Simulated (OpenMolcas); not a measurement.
**GeHF3: single-point calculation (part 1 of 4)**

The run: single-point calculation of GeHF3. Method and program: MC-PDFT (tLSDA)/ANO-RCC-VDZP, DKH2 (OpenMolcas 26.06).

A bond length was changed on purpose from its optimised value.

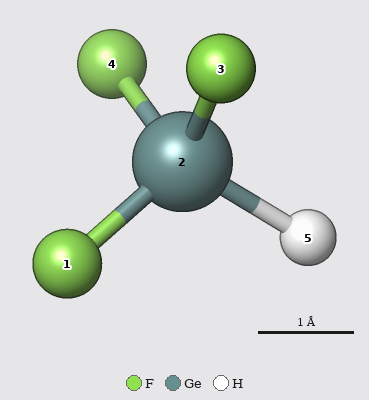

*The input geometry (ball-and-stick view, seen at a tilt; atoms are numbered from 1 in the order of the input). Sticks mark near contacts.*

## Input
```
* F3GeH MC-PDFT

&GATEWAY
  Coord
  5
  angstrom
  F       -0.398790      -0.744702       1.509245
  Ge      -0.053390      -0.019302       0.002945
  F       -0.822090       1.505098       0.014945
  F       -0.857090      -0.954602      -1.177755
  H        1.585200       0.097300      -0.285700
  Basis = ANO-RCC-VDZP
  Group = NoSym
  RICD

&SEWARD
  GridInput
  Grid=UltraFine
  End of Grid

&RASSCF
  FileOrb = $CurrDir/step2.RasOrb
  Spin = 1
  Nactel = 4 0 0
  Inactive = 28
  Ras2 = 4
  OrbListing = Few

&MCPDFT
  KSDFT = T:LSDA
```

Run on 1 thread of Intel Xeon @ 2.90GHz (Ice Lake), 64 GiB of memory available, shared host.

Run as:
```bash
export MOLCAS_MEM=1860
pymolcas step9.input > step9.log
```

## Output
```
--- Start Module: gateway ---

                                              &GATEWAY

                       available to each process: 1.9 GB of memory, 1 thread

++    Symmetry information:
      ---------------------

                    Character Table for C1

                             E
                    a        1  x, y, xy, Rz, z, xz, Ry, yz, Rx, I
--

++    Basis set information:
      ----------------------

      Basis set label: F.ANO-RCC...3S2P1D.

      Electronic valence basis set:
      ------------------
      Associated Effective Charge   9.000000 au
      Associated Actual Charge      9.000000 au
      Nuclear Model: Point charge

      Shell  nPrim  nBasis  Cartesian Spherical Contaminant
         s      14       3        X
         p       9       2        X
         d       4       1                 X

      Basis set label: GE.ANO-RCC...5S4P2D.

      Electronic valence basis set:
      ------------------
      Associated Effective Charge  32.000000 au
      Associated Actual Charge     32.000000 au
      Nuclear Model: Point charge

      Shell  nPrim  nBasis  Cartesian Spherical Contaminant
         s      20       5        X
         p      17       4        X
         d      11       2                 X

      Basis set label: F.ANO-RCC...3S2P1D.

      Electronic valence basis set:
      ------------------
      Associated Effective Charge   9.000000 au
      Associated Actual Charge      9.000000 au
      Nuclear Model: Point charge

      Shell  nPrim  nBasis  Cartesian Spherical Contaminant
         s      14       3        X
         p       9       2        X
         d       4       1                 X

      Basis set label: H.ANO-RCC...2S1P.

      Electronic valence basis set:
      ------------------
      Associated Effective Charge   1.000000 au
      Associated Actual Charge      1.000000 au
      Nuclear Model: Point charge

      Shell  nPrim  nBasis  Cartesian Spherical Contaminant
         s       8       2        X
         p       4       1        X
--

++    Molecular structure info:
      -------------------------

                    ************************************************
                    **** Cartesian Coordinates / bohr, angstrom ****
                    ************************************************

     Center  Label                x              y              z                     x              y              z
        1      F1              -0.753604      -1.407283       2.852060             -0.398790      -0.744702       1.509245
        2      GE2             -0.100892      -0.036475       0.005565             -0.053390      -0.019302       0.002945
        3      F3              -1.553525       2.844223       0.028242             -0.822090       1.505098       0.014945
        4      F4              -1.619665      -1.803936      -2.225634             -0.857090      -0.954602      -1.177755
        5      H5               2.995594       0.183870      -0.539895              1.585200       0.097300      -0.285700

                    ***************************************
                    *    InterNuclear Distances / bohr    *
                    ***************************************

               1 F1            2 GE2           3 F3            4 F4            5 H5
    1 F1       0.000000
    2 GE2      3.226093        0.000000
    3 F3       5.166152        3.226310        0.000000
    4 F4       5.166273        3.226274        5.166209        0.000000
    5 H5       5.300340        3.151873        5.300447        5.300350        0.000000

                    *******************************************
                    *    InterNuclear Distances / angstrom    *
                    *******************************************

               1 F1            2 GE2           3 F3            4 F4            5 H5
    1 F1       0.000000
    2 GE2      1.707175        0.000000
    3 F3       2.733810        1.707290        0.000000
    4 F4       2.733874        1.707270        2.733840        0.000000
    5 H5       2.804819        1.667900        2.804876        2.804824        0.000000
--

            Nuclear Potential Energy            330.08827112 au

--- Stop Module: gateway /rc=_RC_ALL_IS_WELL_ ---
--- Module gateway spent 2 seconds ---

--- Start Module: seward ---

                                              &SEWARD

                       available to each process: 1.9 GB of memory, 1 thread

               SEWARD will generate:
                  Multipole Moment integrals up to order  2
                  Kinetic Energy integrals
                  Nuclear Attraction integrals (point charge)
                  One-Electron Hamiltonian integrals
                  Velocity integrals
                  Relativistic Douglas-Kroll-Hess integrals:
                    - Parametrization         : EXP
                    - DKH order of Hamiltonian: 2
                    - DKH order of Properties : 0
                         - multipole moment operators
                         - electric potential operators
                         - contact operators
                  Orbital angular momentum around ( -0.5991  -0.0719   0.0933 )
                  Velocity quadrupole around ( -0.5991  -0.0719   0.0933 )
                  Atomic mean-field integrals
                  RI decomposed two-electron repulsion integrals stored Cholesky style
                   - acCD auxiliary basis
                   - CD Threshold:   1.00E-04

                   Integrals are discarded if absolute value <: 1.00E-14
                   Integral cutoff threshold is set to       <: 1.00E-16

            Nuclear Potential Energy            330.08827112 au

      Basis set specifications :
      Symmetry species         a
      Basis functions           74

--- Stop Module: seward /rc=_RC_ALL_IS_WELL_ ---
--- Module seward spent 2 seconds ---

--- Start Module: rasscf ---

                                              &RASSCF

                       available to each process: 1.9 GB of memory, 1 thread

      Header of the ONEINT file:
      --------------------------

      OrdInt status: non-squared

      Cartesian coordinates in angstrom:
      -----------------------------------------------------
      No.  Label        X            Y            Z
      -----------------------------------------------------
       1   F1        -0.39879000  -0.74470200   1.50924500
       2   GE2       -0.05339000  -0.01930200   0.00294500
       3   F3        -0.82209000   1.50509800   0.01494500
       4   F4        -0.85709000  -0.95460200  -1.17775500
       5   H5         1.58520000   0.09730000  -0.28570000
      -----------------------------------------------------
      Nuclear repulsion energy =  330.08827112

++    Wave function specifications:
      -----------------------------

      Number of closed shell electrons          56
      Number of electrons in active shells       4
      Max number of holes in RAS1 space          0
      Max nr of electrons in RAS3 space          0
      Number of inactive orbitals               28
      Number of active orbitals                  4
      Number of secondary orbitals              42
      Spin quantum number                      0.0
      State symmetry                             1
--

++    Orbital specifications:
      -----------------------

      Symmetry species                           1
                                                 a
      Frozen orbitals                            0
      Inactive orbitals                         28
      Active orbitals                            4
      RAS1 orbitals                              0
      RAS2 orbitals                              4
      RAS3 orbitals                              0
      Secondary orbitals                        42
      Deleted orbitals                           0
      Number of basis functions                 74
--

++    CI expansion specifications:
      ----------------------------

      Number of CSFs                            20
      Number of spin combinations               21
      Number of determinants                    36
      Number of root(s) required                 1
      Root chosen for geometry opt.              1
      CI root used                               1

      highest root included in the CI            1
      max. size of the explicit Hamiltonian     20
--

++    Optimization specifications:
      ----------------------------

      RASSCF algorithm: LK RI/DF
      Maximum number of macro iterations       200
      Maximum number of SX iterations          100
      Threshold for RASSCF energy            1.000E-08
      Threshold for max MO rotation          1.000E-01
      Threshold for max BLB element          1.000E-04
      Level shift parameter                  5.000E-01
      Make Quasi-Newton update
--

      The MO-coefficients are taken from the file:
      step2.RasOrb
      Title: RASSCF average (pseudo-natural) orbitals

      Total molecular charge    0.00

      ************************************************************************************************************************
      *                                            Wave function control section                                             *
      ************************************************************************************************************************

                                         RASSCF iterations: Energy and convergence statistics
                                         ----------------------------------------------------

          iter iter root      energy       change     param      element    value   shift minimum  type update hh:mm:ss
 Nr of preliminary CI iterations:   1
      Total energies have been shifted. Add                -2000.00 au
        1   1  101    1  -395.49482007    0.00E+00   1.32E-01*  30  36 1 -3.30E-01*  0.00   0.00    SX    NO    0:00:00
        2   1  101    1  -396.22730336   -7.32E-01* -1.51E-01*  30  36 1 -1.60E-01*  0.00   0.00    SX    NO    0:00:00
        3   1   77    1  -396.37246850   -1.45E-01* -9.80E-02   21  35 1  4.40E-02*  0.00   0.00    SX    NO    0:00:00
        4   1   95    1  -396.39712109   -2.47E-02* -4.48E-02   20  52 1  2.39E-02*  0.00   0.00    SX    NO    0:00:00
        5   1   39    1  -396.40137614   -4.26E-03* -3.65E-02   20  52 1 -1.73E-02*  0.00   1.00    QN   YES    0:00:00
        6   1   41    1  -396.40319142   -1.82E-03* -3.96E-02   16  55 1  3.19E-03*  0.00   1.61    QN   YES    0:00:00
        7   1   39    1  -396.40392465   -7.33E-04* -8.08E-02   30  36 1  3.00E-03*  0.00   2.12    QN   YES    0:00:00
        8   1   40    1  -396.40494886   -1.02E-03* -6.98E-02   23  36 1  5.94E-03*  0.00   1.49    QN   YES    0:00:00
        9   1   39    1  -396.40565631   -7.07E-04*  5.79E-02   23  36 1  5.63E-03*  0.00   1.67    QN   YES    0:00:00
       10   1   39    1  -396.40625439   -5.98E-04*  3.83E-02   23  36 1  4.19E-03*  0.00   1.75    QN   YES    0:00:00
       11   1   39    1  -396.40665783   -4.03E-04*  1.88E-02   16  55 1 -1.93E-03*  0.00   1.55    LS   YES    0:00:00
       12   1   39    1  -396.40671861   -6.08E-05*  6.41E-03   30  36 1 -1.57E-03*  0.00   1.15    QN   YES    0:00:00
       13   1   38    1  -396.40679065   -7.20E-05* -1.11E-02   30  36 1 -7.69E-04*  0.00   1.74    QN   YES    0:00:00
       14   1   34    1  -396.40684122   -5.06E-05* -8.47E-03   16  55 1  6.15E-04*  0.00   1.40    QN   YES    0:00:00
       15   1   34    1  -396.40685971   -1.85E-05* -5.82E-03   30  36 1  4.87E-04*  0.00   1.60    QN   YES    0:00:00
       16   1   31    1  -396.40686839   -8.68E-06* -2.49E-03   30  36 1  2.82E-04*  0.00   1.39    QN   YES    0:00:00
       17   1   27    1  -396.40687062   -2.22E-06*  9.98E-04   17  54 1 -1.29E-04*  0.00   1.27    QN   YES    0:00:00
       18   1   25    1  -396.40687107   -4.53E-07*  5.94E-04   28  38 1  7.51E-05   0.00   1.15    QN   YES    0:00:00
       19   1   22    1  -396.40687119   -1.22E-07*  2.17E-04   30  36 1 -3.98E-05   0.00   1.17    QN   YES    0:00:00
       20   1   20    1  -396.40687122   -3.25E-08*  9.13E-05   27  41 1  2.06E-05   0.00   1.24    QN   YES    0:00:00
       21   1   16    1  -396.40687123   -7.70E-09  -6.48E-05   25  41 1  8.12E-06   0.00   1.10    QN   YES    0:00:00
      Convergence after 21 iterations
       22   1   16    1  -396.40687123   -2.34E-09  -6.48E-05   24  45 1 -4.47E-06   0.00   1.10    QN   YES    0:00:00

      ************************************************************************************************************************
                                                      Wave function printout:
                       occupation of active orbitals, and spin coupling of open shells (u,d: Spin up or down)
      ************************************************************************************************************************

      Note: transformation to natural orbitals
      has been made, which may change the order of the CSFs.

      printout of CI-coefficients larger than  0.05 for root  1
      energy=   -2396.406871
      conf/sym  1111     Coeff  Weight
             1  2200  -0.98608 0.97235
             7  20ud   0.05592 0.00313
             8  2002   0.05771 0.00333
            12  0220   0.11757 0.01382

      Natural orbitals and occupation numbers for root  1
      sym 1:   1.963969   1.980427   0.038607   0.016998

      ************************************************************************************************************************
      *                                                    Final results                                                     *
      ************************************************************************************************************************

++    Final optimization conditions:
      ------------------------------

      Average CI energy                           -2396.40687123
      RASSCF energy for state  1                  -2396.40687123
      Super-CI energy                                -0.00000000
      RASSCF energy change                           -0.00000000
      Max change in MO coefficients               1.292E-04
      Max non-diagonal density matrix element    -6.477E-05
      Maximum BLB matrix element                 -4.471E-06
      (orbital pair  24,  45 in symmetry   1)
      Norm of electronic gradient            2.506E-05
--

      Final state energy(ies):
      ------------------------

::    RASSCF root number  1 Total energy:  -2396.40687123

++    Molecular orbitals:
      -------------------

      Pseudonatural active orbitals and approximate occupation numbers

      Molecular orbitals for symmetry species 1: a

      Orbital                 1         2         3         4         5         6         7         8         9        10
      Energy          -410.9135  -53.5556  -46.6533  -46.6532  -46.6528  -26.3328  -26.3201  -26.3200   -7.5470   -5.3588
      Occ. No.           2.0000    2.0000    2.0000    2.0000    2.0000    2.0000    2.0000    2.0000    2.0000    2.0000
```

Time and hardware: the OpenMolcas run behind this (5 atoms in its input) took 11 s on one thread of Intel Xeon Platinum 8375C (Ice Lake). The machine was shared with other jobs.
